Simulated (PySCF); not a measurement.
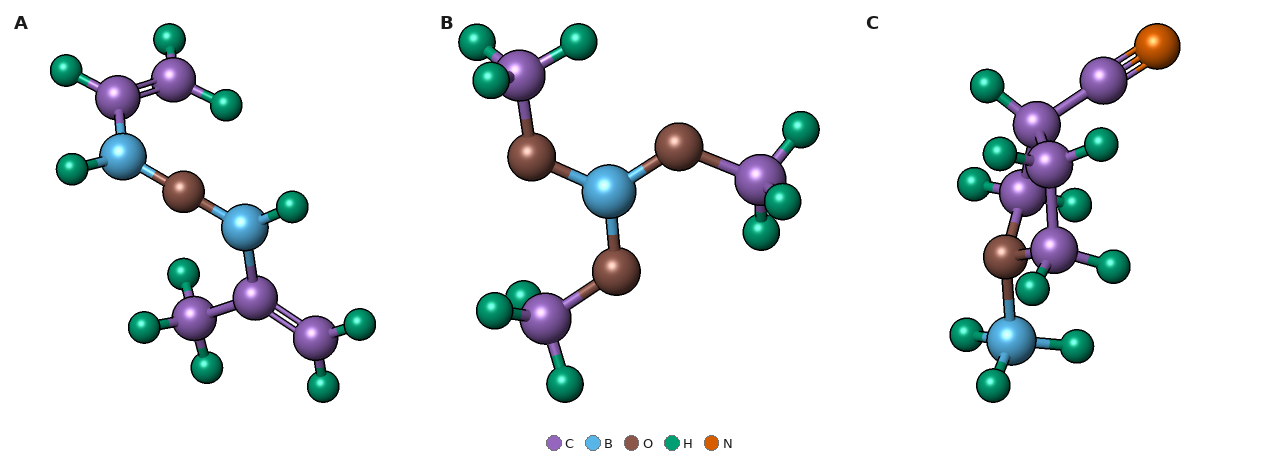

Source: calculation with PySCF.

```xyz
18
charge 0, multiplicity 1
C     2.5560    1.1378   -0.8313
C     2.5926    0.5773    0.3725
B     1.6171   -0.5727    0.8298
O     0.6926   -1.0023    0.0218
B    -0.2552   -1.2718   -0.8275
C    -1.6070   -0.4525   -0.7924
C    -2.6282   -0.7460   -1.5941
C    -1.7071    0.6860    0.1855
H     1.8389    0.8183   -1.5733
H     3.2269    1.9271   -1.1360
H     3.3337    0.9357    1.0778
H     1.7168   -1.0581    1.9031
H    -0.0971   -2.1383   -1.6149
H    -2.5753   -1.5579   -2.2999
H    -3.5563   -0.1930   -1.5784
H    -1.5585    0.3188    1.2007
H    -0.9236    1.4177   -0.0118
H    -2.6750    1.1805    0.1272
```

Which picture belongs to the input above?

Answer. A. The file holds C5H10B2O, `C=CBOBC(=C)C`.

Run times: 3 timed runs behind this (inputs of 16 to 18 atoms) needed 48 to 72 s of wall time each, on one thread (processor not recorded).
